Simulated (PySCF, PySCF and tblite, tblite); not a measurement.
# C7H6O: telling isomers apart by computed NMR, part 3 of 4

PySCF and tblite. Atoms count from 0. The steps go on from the part before.

## 17. The ensemble, isomer C: properties at B97-2/pcSseg-1 in chloroform

What the job is given:

```
{"job": {"study": "conf", "smiles": "O=CC=C1C=CC=C1", "search": {"seed": 6720, "n_embed": 60, "ff_keep": 14, "window": 2.5, "nmax": 6, "temps": [250, 298.15, 350], "t_ref": 298.15, "order": 0.002}, "level": {"nmr": {"xc": "B97-2", "basis": "pcSseg-1", "solvent": "chloroform"}, "sp": {"xc": "B3LYP", "basis": "def2-SVP", "solvent": "chloroform"}}, "kind": "conf"}, "charge": 0, "multiplicity": 1}
O      3.693981    -0.257426    -0.289414
C      2.541873     0.084753    -0.397645
C      1.426310    -0.588271     0.255910
C      0.133254    -0.221406     0.148289
C     -0.989842    -0.895642     0.802460
C     -2.119535    -0.254463     0.466352
C     -1.782413     0.861440    -0.418281
C     -0.453537     0.885384    -0.608885
H      2.265450     0.955581    -1.018666
H      1.692766    -1.443123     0.865376
H     -0.879855    -1.755186     1.435242
H     -3.121235    -0.490681     0.775438
H     -2.509262     1.536235    -0.832553
H      0.101367     1.582331    -1.205789
```

The program printed:

```text
conformer  sym    E(xTB)   E(DFT)   G(298.15 K)  weight  dipole/D
    1     Cs      0.000    0.000    0.000   0.8345    3.646
    2     Cs      0.713    1.060    0.959   0.1655    2.979

mean shielding (ppm) by class
class atoms           250 K   298.15 K      350 K
  0 O  0           -347.382    -347.14   -346.919
  1 C  1             -9.597     -9.614     -9.631
  2 C  2             51.553       51.8     52.024
  3 C  3             22.391     22.536     22.667
  4 C  4             55.057     55.052     55.048
  5 C  5              44.19     44.067     43.956
  6 C  6             41.919     41.847     41.781
  7 C  7             62.847     62.673     62.514
  8 H  8             21.437     21.446     21.454
  9 H  9             25.304     25.301     25.297
 10 H  10            25.363     25.374     25.384
 11 H  11            24.965     24.967     24.968
 12 H  12             24.81     24.817     24.823
 13 H  13            24.826     24.812     24.799
```

The search (ETKDG and KDG, MMFF94s, GFN2-xTB) embedded 60 structures, kept 2 distinct ones after the force field and 2 after xTB; 2 were carried on (window 2.5 kcal/mol at the search's own energies). Energies: B3LYP/def2-SVP in chloroform with D3(BJ).

Conformer by conformer (298 K):

```csv
no.,group,mirror pair,ΔE xTB,ΔE DFT,ΔG,weight (%),μ (D),O0–C1–C2–C3 (°),"A, B, C (GHz)"
1,Cs,no,0.00,0.00,0.00,83.5,3.65,180,"7.36, 1.15, 0.99"
2,Cs,no,0.71,1.06,0.96,16.5,2.98,0,"5.68, 1.45, 1.15"
```

Energies in kcal/mol. ΔG holds xTB vibrations and rotation, symmetry numbers and mirror pairs.

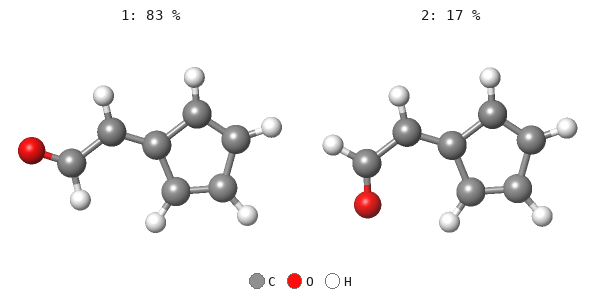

Conformers, most populated first.

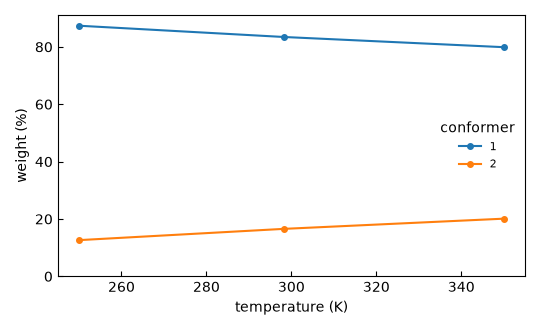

Weights against temperature.

Other ways of weighting, at the same temperature:

```csv
scheme,1,2,mean μ (D)
DFT free energy,83,17,3.54
"DFT energy, symmetry counted",86,14,3.55
DFT energy alone,86,14,3.55
"xTB energy, symmetry counted",77,23,3.49
xTB free energy,74,26,3.47
lowest conformer only,100,0,3.65
equal weights,50,50,3.31
conformers found from three starts alone,0,100,2.98
```

Shifts against references run at the same level ($^{13}$C TMS 186.8, $^{1}$H TMS 31.80 ppm of shielding), by class of atoms, at 298 K:

```csv
atoms,environment,no. 1,no. 2,average
C1,aldehyde carbonyl carbon,196.4,196.8,196.4
C3,β carbon of a C=C–C=O unit,164.9,161.2,164.3
C6,alkene CH,144.7,146.5,145.0
C5,alkene CH,142.2,145.4,142.8
C2,α carbon of a C=C–C=O unit,136.1,129.8,135.0
C4,alkene CH,131.8,131.9,131.8
C7,alkene CH,123.4,127.9,124.2
H8,hydrogen on an aldehyde carbonyl carbon,10.39,10.17,10.36
H13,hydrogen on an alkene CH,6.93,7.29,6.99
H12,hydrogen on an alkene CH,7.01,6.85,6.99
H11,hydrogen on an alkene CH,6.84,6.81,6.84
H9,hydrogen on an α carbon of a C=C–C=O unit,6.49,6.58,6.50
H10,hydrogen on an alkene CH,6.48,6.20,6.43
O0,aldehyde oxygen,-348.2 (σ),-342.0 (σ),-347.1 (σ)
```

Effective distances for nuclear Overhauser effects, ⟨r⁻⁶⟩^(−1/6) over all pairs of two classes (Å): H8···H13 2.33; H12···H13 2.64; H9···H10 2.65; H10···H11 2.66; H11···H12 2.66; H8···H9 2.85; H9···H13 3.99.

## 18. GFN2-xTB relaxation, isomer D, conformer 1

What the job is given:

```
{"job": {"xc": "GFN2-xTB", "basis": "xTB", "kind": "relax"}, "charge": 0, "multiplicity": 1}
O      2.795300    -0.493100    -0.081300
C      1.583200    -0.275000    -0.056400
C      0.702300    -1.502900    -0.121600
C     -0.642600    -1.469800    -0.111800
C     -1.461300    -0.423900    -0.004200
C     -1.231100     0.893200     0.081300
C     -0.092700     1.609100     0.116700
C      1.174400     1.176100     0.073100
H      1.206100    -2.458900    -0.203400
H     -1.132000    -2.454300    -0.165000
H     -2.526000    -0.687100    -0.017100
H     -2.137400     1.500300     0.145100
H     -0.218300     2.689800     0.213800
H      1.979500     1.895800     0.108600
```

The program printed:

```text
step      E/eV     max force
  0    -599.06814    4.243
  1    -599.37414    1.845
  2    -599.47618    0.850
  3    -599.54078    0.784
  4    -599.59069    0.818
  5    -599.62781    0.504
  6    -599.64379    0.393
  7    -599.65576    0.360
  8    -599.66266    0.219
  9    -599.66545    0.101
 10    -599.66596    0.095
 11    -599.66620    0.057
 12    -599.66656    0.047
 13    -599.66691    0.049
 14    -599.66709    0.036
 15    -599.66709    0.036
 16    -599.66713    0.030
 17    -599.66716    0.010
 18    -599.66716    0.005
 19    -599.66716    0.004
 20    -599.66716    0.004
 21    -599.66717    0.004
```

The energy fell by 0.599 eV, and the atoms moved 0.08 Å (root mean square).

## 19. Shieldings, isomer D, conformer 1: B97-2/pcSseg-1 in chloroform

What the job is given:

```
{"job": {"xc": "B97-2", "basis": "pcSseg-1", "solvent": "chloroform", "kind": "nmr", "pop": false}, "charge": 0, "multiplicity": 1}
O      2.856277    -0.500724    -0.086313
C      1.649671    -0.289227    -0.050507
C      0.724282    -1.417727    -0.119613
C     -0.625343    -1.468333    -0.102554
C     -1.570959    -0.411421    -0.009062
C     -1.334554     0.920881     0.088620
C     -0.082244     1.592221     0.121146
C      1.168499     1.085722     0.062022
H      1.256964    -2.358970    -0.198010
H     -1.068806    -2.455700    -0.169130
H     -2.607658    -0.724932    -0.017618
H     -2.200736     1.568201     0.150727
H     -0.159067     2.670642     0.205615
H      1.992994     1.788894     0.102513
```

The program printed:

```text
coarse grid: 12408 points
cycle   1  E = -345.2037281620  dE =  1.402e+00  |g| = 8.051e-01  |ddm| = 3.787e+00
cycle   2  E = -343.1260606138  dE =  2.078e+00  |g| = 2.438e+00  |ddm| = 2.939e+00
cycle   3  E = -345.2446998725  dE = -2.119e+00  |g| = 5.578e-01  |ddm| = 2.846e+00
cycle   4  E = -345.3220985043  dE = -7.740e-02  |g| = 2.306e-01  |ddm| = 5.340e-01
cycle   5  E = -345.3280254916  dE = -5.927e-03  |g| = 1.423e-01  |ddm| = 2.633e-01
cycle   6  E = -345.3338291747  dE = -5.804e-03  |g| = 2.845e-02  |ddm| = 1.506e-01
cycle   7  E = -345.3340100024  dE = -1.808e-04  |g| = 7.888e-03  |ddm| = 2.861e-02
cycle   8  E = -345.3340253595  dE = -1.536e-05  |g| = 1.898e-03  |ddm| = 9.199e-03
cycle   9  E = -345.3340262470  dE = -8.874e-07  |g| = 6.792e-04  |ddm| = 2.222e-03
final grid: 121896 points
cycle  10  E = -345.3835618498  dE = -5.627e-05  |g| = 4.612e-03  |ddm| = 4.212e-02
cycle  11  E = -345.3835495266  dE =  1.232e-05  |g| = 9.137e-03  |ddm| = 1.400e-02
cycle  12  E = -345.3835659937  dE = -1.647e-05  |g| = 5.494e-04  |ddm| = 9.880e-03
cycle  13  E = -345.3835660375  dE = -4.384e-08  |g| = 3.009e-04  |ddm| = 6.821e-04
cycle  14  E = -345.3835660592  dE = -2.174e-08  |g| = 2.616e-05  |ddm| = 2.351e-04
cycle  15  E = -345.3835660594  dE = -1.264e-10  |g| = 1.120e-05  |ddm| = 3.529e-05
converged SCF energy = -345.3835660594

GIAO shielding tensors (ppm)
atom      isotropic    diamagn.    paramagn.     s11        s22        s33       span
  0 O     -198.008     404.703    -602.711   -640.997   -250.836    297.808    938.805
  1 C       -0.022     247.630    -247.652    -70.533    -27.363     97.829    168.362
  2 C       36.541     254.176    -217.636    -53.375     34.513    128.484    181.858
  3 C       46.358     256.076    -209.718    -72.892     45.446    166.520    239.412
  4 C       45.552     255.110    -209.558    -64.763     41.840    159.579    224.342
  5 C       45.545     255.111    -209.566    -64.773     41.832    159.575    224.348
  6 C       46.352     256.077    -209.725    -72.898     45.437    166.517    239.415
  7 C       36.528     254.175    -217.647    -53.387     34.493    128.479    181.866
  8 H       24.537      30.176      -5.639     22.125     22.754     28.731      6.606
  9 H       24.256      29.566      -5.309     21.305     23.446     28.018      6.713
 10 H       24.407      29.952      -5.545     21.492     23.913     27.817      6.325
 11 H       24.407      29.952      -5.546     21.492     23.913     27.816      6.324
 12 H       24.256      29.566      -5.311     21.304     23.446     28.017      6.713
 13 H       24.535      30.176      -5.641     22.123     22.753     28.730      6.606
```

Wall time 18 s (1 thread of Arm Neoverse V1, shared host).

In short: HOMO -6.72 eV, LUMO -2.33 eV; dipole 5.89 D.

## 20. Single-point energy, isomer D, conformer 1: B3LYP/def2-SVP in chloroform

The job, as its differences from that of step 19:

```diff
@@ -1,2 +1,2 @@
-{"job": {"xc": "B97-2", "basis": "pcSseg-1", "solvent": "chloroform", "kind": "nmr", "pop": false}, "charge": 0, "multiplicity": 1}
+{"job": {"xc": "B3LYP", "basis": "def2-SVP", "solvent": "chloroform", "kind": "sp"}, "charge": 0, "multiplicity": 1}
 O      2.856277    -0.500724    -0.086313
```

The program printed:

```text
coarse grid: 12408 points
cycle   1  E = -345.0759138404  dE =  1.332e+00  |g| = 8.315e-01  |ddm| = 4.771e+00
cycle   2  E = -342.8669725407  dE =  2.209e+00  |g| = 2.503e+00  |ddm| = 3.218e+00
cycle   3  E = -345.1197935432  dE = -2.253e+00  |g| = 5.836e-01  |ddm| = 3.191e+00
cycle   4  E = -345.2072986923  dE = -8.751e-02  |g| = 2.367e-01  |ddm| = 6.844e-01
cycle   5  E = -345.2130229319  dE = -5.724e-03  |g| = 1.533e-01  |ddm| = 3.684e-01
cycle   6  E = -345.2199245185  dE = -6.902e-03  |g| = 3.078e-02  |ddm| = 2.018e-01
cycle   7  E = -345.2201420237  dE = -2.175e-04  |g| = 8.728e-03  |ddm| = 3.925e-02
cycle   8  E = -345.2201614414  dE = -1.942e-05  |g| = 1.920e-03  |ddm| = 1.272e-02
cycle   9  E = -345.2201623435  dE = -9.022e-07  |g| = 7.218e-04  |ddm| = 2.938e-03
final grid: 121896 points
cycle  10  E = -345.2935781755  dE = -3.327e-05  |g| = 5.702e-03  |ddm| = 4.481e-02
cycle  11  E = -345.2935636013  dE =  1.457e-05  |g| = 9.980e-03  |ddm| = 1.704e-02
cycle  12  E = -345.2935861072  dE = -2.251e-05  |g| = 1.910e-03  |ddm| = 1.404e-02
cycle  13  E = -345.2935868576  dE = -7.505e-07  |g| = 1.589e-04  |ddm| = 2.596e-03
cycle  14  E = -345.2935868620  dE = -4.375e-09  |g| = 8.790e-05  |ddm| = 2.440e-04
cycle  15  E = -345.2935868638  dE = -1.825e-09  |g| = 1.635e-05  |ddm| = 1.082e-04
cycle  16  E = -345.2935868639  dE = -5.195e-11  |g| = 6.897e-06  |ddm| = 2.406e-05
converged SCF energy = -345.2935868639
```

Wall time 7.9 s (1 thread of Arm Neoverse V1, shared host).

Key values: HOMO -6.57 eV, LUMO -2.29 eV; dipole 5.53 D.

## 21. The ensemble, isomer D: properties at B97-2/pcSseg-1 in chloroform

What the job is given:

```
{"job": {"study": "conf", "smiles": "O=c1cccccc1", "search": {"seed": 6720, "n_embed": 60, "ff_keep": 14, "window": 2.5, "nmax": 6, "temps": [250, 298.15, 350], "t_ref": 298.15, "order": 0.002}, "level": {"nmr": {"xc": "B97-2", "basis": "pcSseg-1", "solvent": "chloroform"}, "sp": {"xc": "B3LYP", "basis": "def2-SVP", "solvent": "chloroform"}}, "kind": "conf"}, "charge": 0, "multiplicity": 1}
O      2.856277    -0.500724    -0.086313
C      1.649671    -0.289227    -0.050507
C      0.724282    -1.417727    -0.119613
C     -0.625343    -1.468333    -0.102554
C     -1.570959    -0.411421    -0.009062
C     -1.334554     0.920881     0.088620
C     -0.082244     1.592221     0.121146
C      1.168499     1.085722     0.062022
H      1.256964    -2.358970    -0.198010
H     -1.068806    -2.455700    -0.169130
H     -2.607658    -0.724932    -0.017618
H     -2.200736     1.568201     0.150727
H     -0.159067     2.670642     0.205615
H      1.992994     1.788894     0.102513
```

The program printed:

```text
conformer  sym    E(xTB)   E(DFT)   G(298.15 K)  weight  dipole/D
    1     C2v     0.000    0.000    0.000   1.0000    5.532

mean shielding (ppm) by class
class atoms           250 K   298.15 K      350 K
  0 O  0           -198.008   -198.008   -198.008
  1 C  1             -0.022     -0.022     -0.022
  2 C  2,7           36.534     36.534     36.534
  3 C  3,6           46.355     46.355     46.355
  4 C  4,5           45.548     45.548     45.548
  5 H  8,13          24.536     24.536     24.536
  6 H  9,12          24.256     24.256     24.256
  7 H  10,11         24.407     24.407     24.407
```

The search (ETKDG and KDG, MMFF94s, GFN2-xTB) embedded 60 structures, kept 1 distinct ones after the force field and 1 after xTB; 1 was carried on (window 2.5 kcal/mol at the search's own energies). Energies: B3LYP/def2-SVP in chloroform with D3(BJ).

Conformer by conformer (298 K):

```csv
no.,group,mirror pair,ΔE xTB,ΔE DFT,ΔG,weight (%),μ (D),"A, B, C (GHz)"
1,C2v,no,0.00,0.00,0.00,100.0,5.53,"3.78, 2.05, 1.33"
```

Energies in kcal/mol. ΔG holds xTB vibrations and rotation, symmetry numbers and mirror pairs.

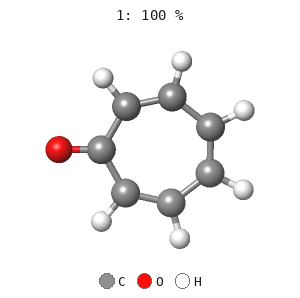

The one conformer.

Shifts against references run at the same level ($^{13}$C TMS 186.8, $^{1}$H TMS 31.80 ppm of shielding), by class of atoms, at 298 K:

```csv
atoms,environment,average
C1,ring carbonyl carbon,186.9
"C2, C7",aromatic CH,150.3
"C4, C5",aromatic CH,141.3
"C3, C6",aromatic CH,140.5
"H9, H12",hydrogen on an aromatic CH,7.55
"H10, H11",hydrogen on an aromatic CH,7.40
"H8, H13",hydrogen on an aromatic CH,7.27
O0,carbonyl oxygen,-198.0 (σ)
```

Effective distances for nuclear Overhauser effects, ⟨r⁻⁶⟩^(−1/6) over all pairs of two classes (Å): H9···H10 2.59; H8···H9 2.61.

## 22. Shieldings, isomer A, conformer 1: KT2/def2-SVP

What the job is given:

```
{"job": {"xc": "KT2", "basis": "def2-SVP", "grid": 3, "kind": "nmr", "pop": false}, "charge": 0, "multiplicity": 1}
C      2.355078    -0.841122    -0.105915
C      1.157230    -0.253215    -0.023486
C      0.876741     1.159961     0.235230
C     -0.453182     1.334845     0.238462
C     -1.104754     0.047998    -0.017854
C     -2.543185    -0.152200    -0.087244
O     -3.094509    -1.204885    -0.300041
C     -0.140606    -0.897265    -0.174222
H      2.452531    -1.896190    -0.301409
H      3.267629    -0.282111     0.020416
H      1.639120     1.899575     0.391252
H     -0.991313     2.251341     0.398539
H     -3.131215     0.773933     0.077397
H     -0.290243    -1.941138    -0.373291
```

The program printed:

```text
coarse grid: 12408 points
cycle   1  E = -350.9965829392  dE =  1.240e+00  |g| = 8.883e-01  |ddm| = 4.646e+00
cycle   2  E = -348.2458561490  dE =  2.751e+00  |g| = 2.649e+00  |ddm| = 3.655e+00
cycle   3  E = -350.7959779192  dE = -2.550e+00  |g| = 1.037e+00  |ddm| = 3.565e+00
cycle   4  E = -351.1558410979  dE = -3.599e-01  |g| = 2.649e-01  |ddm| = 1.360e+00
cycle   5  E = -351.1409356132  dE =  1.491e-02  |g| = 3.313e-01  |ddm| = 6.730e-01
cycle   6  E = -351.1737618531  dE = -3.283e-02  |g| = 8.546e-02  |ddm| = 4.639e-01
cycle   7  E = -351.1754563559  dE = -1.695e-03  |g| = 2.995e-02  |ddm| = 1.300e-01
cycle   8  E = -351.1755271711  dE = -7.082e-05  |g| = 2.621e-02  |ddm| = 5.935e-02
cycle   9  E = -351.1757365900  dE = -2.094e-04  |g| = 5.580e-03  |ddm| = 3.357e-02
cycle  10  E = -351.1757416224  dE = -5.032e-06  |g| = 3.857e-03  |ddm| = 1.026e-02
cycle  11  E = -351.1757460182  dE = -4.396e-06  |g| = 4.688e-04  |ddm| = 5.211e-03
final grid: 171760 points
cycle  12  E = -351.2083037877  dE = -1.219e-04  |g| = 1.398e-02  |ddm| = 1.083e-01
cycle  13  E = -351.2082732570  dE =  3.053e-05  |g| = 1.721e-02  |ddm| = 4.183e-02
cycle  14  E = -351.2083475462  dE = -7.429e-05  |g| = 6.928e-03  |ddm| = 2.891e-02
cycle  15  E = -351.2083599003  dE = -1.235e-05  |g| = 1.191e-03  |ddm| = 9.625e-03
cycle  16  E = -351.2083602151  dE = -3.149e-07  |g| = 5.579e-04  |ddm| = 2.052e-03
cycle  17  E = -351.2083602992  dE = -8.408e-08  |g| = 1.521e-04  |ddm| = 7.665e-04
cycle  18  E = -351.2083603047  dE = -5.445e-09  |g| = 5.067e-05  |ddm| = 1.888e-04
cycle  19  E = -351.2083603052  dE = -4.935e-10  |g| = 2.948e-05  |ddm| = 9.805e-05
converged SCF energy = -351.2083603052

GIAO shielding tensors (ppm)
atom      isotropic    diamagn.    paramagn.     s11        s22        s33       span
  0 C       70.066     254.021    -183.955    -10.978     48.960    172.217    183.195
  1 C       51.219     254.380    -203.161    -33.417     37.694    149.380    182.797
  2 C       81.028     250.446    -169.417     -1.761     88.813    156.033    157.795
  3 C       71.456     251.339    -179.883    -13.984     72.085    156.267    170.250
  4 C       61.162     261.225    -200.062     -8.503     59.569    132.421    140.923
  5 C       25.803     248.614    -222.812    -42.475     13.453    106.429    148.904
  6 O     -272.683     396.201    -668.884   -878.051   -320.984    380.985   1259.036
  7 C       78.047     253.561    -175.514      5.587     65.792    162.761    157.175
  8 H       25.452      31.859      -6.407     23.254     24.436     28.667      5.412
  9 H       25.508      30.837      -5.330     23.297     24.508     28.717      5.421
 10 H       25.754      32.768      -7.014     24.773     25.031     27.458      2.686
 11 H       25.038      32.617      -7.579     23.251     24.807     27.056      3.805
 12 H       21.829      27.767      -5.937     19.544     21.848     24.096      4.552
 13 H       25.011      35.553     -10.542     23.659     24.652     26.722      3.064
```

It took 26 s on 1 thread of Arm Neoverse V1, shared host.

Key values: HOMO -5.73 eV, LUMO -3.50 eV; dipole 3.61 D.

## 23. Single-point energy, isomer A, conformer 1: B97-D/def2-SVP

The job, as its differences from that of step 22:

```diff
@@ -1,2 +1,2 @@
-{"job": {"xc": "KT2", "basis": "def2-SVP", "grid": 3, "kind": "nmr", "pop": false}, "charge": 0, "multiplicity": 1}
+{"job": {"xc": "B97-D", "basis": "def2-SVP", "kind": "sp"}, "charge": 0, "multiplicity": 1}
 C      2.355078    -0.841122    -0.105915
```

The program printed:

```text
coarse grid: 12408 points
cycle   1  E = -344.7749250419  dE =  1.154e+00  |g| = 8.814e-01  |ddm| = 4.668e+00
cycle   2  E = -342.0329236558  dE =  2.742e+00  |g| = 2.674e+00  |ddm| = 3.534e+00
cycle   3  E = -344.5490738769  dE = -2.516e+00  |g| = 1.074e+00  |ddm| = 3.434e+00
cycle   4  E = -344.9282402007  dE = -3.792e-01  |g| = 2.801e-01  |ddm| = 1.340e+00
cycle   5  E = -344.9117344603  dE =  1.651e-02  |g| = 3.484e-01  |ddm| = 6.612e-01
cycle   6  E = -344.9475412344  dE = -3.581e-02  |g| = 9.315e-02  |ddm| = 4.704e-01
cycle   7  E = -344.9496029220  dE = -2.062e-03  |g| = 2.806e-02  |ddm| = 1.381e-01
cycle   8  E = -344.9495870753  dE =  1.585e-05  |g| = 2.840e-02  |ddm| = 5.792e-02
cycle   9  E = -344.9498335948  dE = -2.465e-04  |g| = 5.820e-03  |ddm| = 3.498e-02
cycle  10  E = -344.9498391579  dE = -5.563e-06  |g| = 3.985e-03  |ddm| = 1.018e-02
cycle  11  E = -344.9498436314  dE = -4.474e-06  |g| = 5.737e-04  |ddm| = 5.029e-03
final grid: 121896 points
cycle  12  E = -345.0080617759  dE = -6.364e-05  |g| = 6.914e-03  |ddm| = 7.253e-02
cycle  13  E = -345.0080479110  dE =  1.386e-05  |g| = 9.826e-03  |ddm| = 2.083e-02
cycle  14  E = -345.0080706406  dE = -2.273e-05  |g| = 4.289e-03  |ddm| = 1.544e-02
cycle  15  E = -345.0080752287  dE = -4.588e-06  |g| = 7.555e-04  |ddm| = 5.448e-03
cycle  16  E = -345.0080753417  dE = -1.130e-07  |g| = 4.171e-04  |ddm| = 1.325e-03
cycle  17  E = -345.0080753914  dE = -4.968e-08  |g| = 8.620e-05  |ddm| = 5.487e-04
cycle  18  E = -345.0080753929  dE = -1.442e-09  |g| = 3.735e-05  |ddm| = 1.059e-04
cycle  19  E = -345.0080753931  dE = -2.377e-10  |g| = 2.116e-05  |ddm| = 6.545e-05
converged SCF energy = -345.0080753931
```

Wall time 17 s (1 thread of Arm Neoverse V1, shared host).

This run: HOMO -5.56 eV, LUMO -3.44 eV; dipole 3.64 D.

(Continued in part 4 of 4.)
